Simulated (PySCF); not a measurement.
```xyz
5
charge 0, multiplicity 1
Mg    0.0000    0.0000    0.0000
O    -0.0452    0.0000    1.7973
O     0.0452    0.0000   -1.7973
H    -0.6722    0.0000    2.5255
H     0.6722    0.0000   -2.5255
```

The computed geometry is a stationary point of PBE/def2-TZVP, a saddle point of order 1.

Describe the molecule in this file.

The molecule is H₂MgO₂. All atoms lie on one plane. Coordination: 1 Mg linear; 2 O bent.

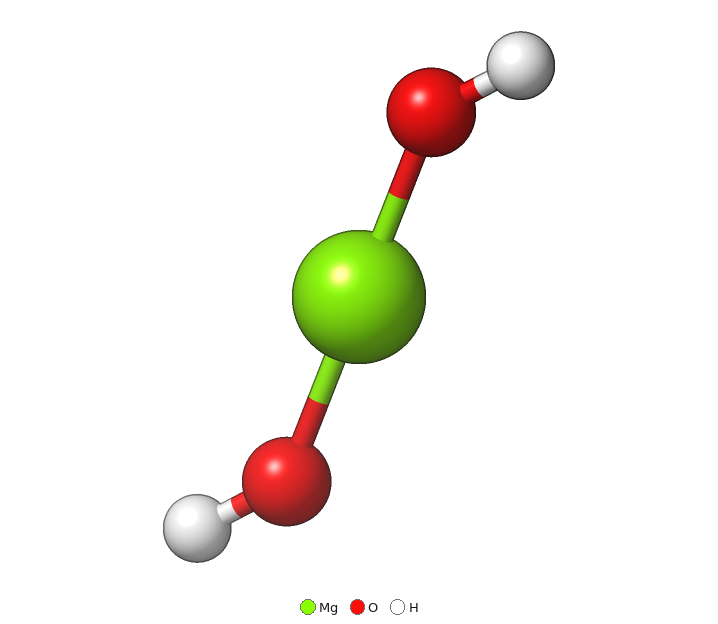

Run time: the calculation behind this (5 atoms in its input) took 1.8 min of wall time on 2 threads (processor not recorded).
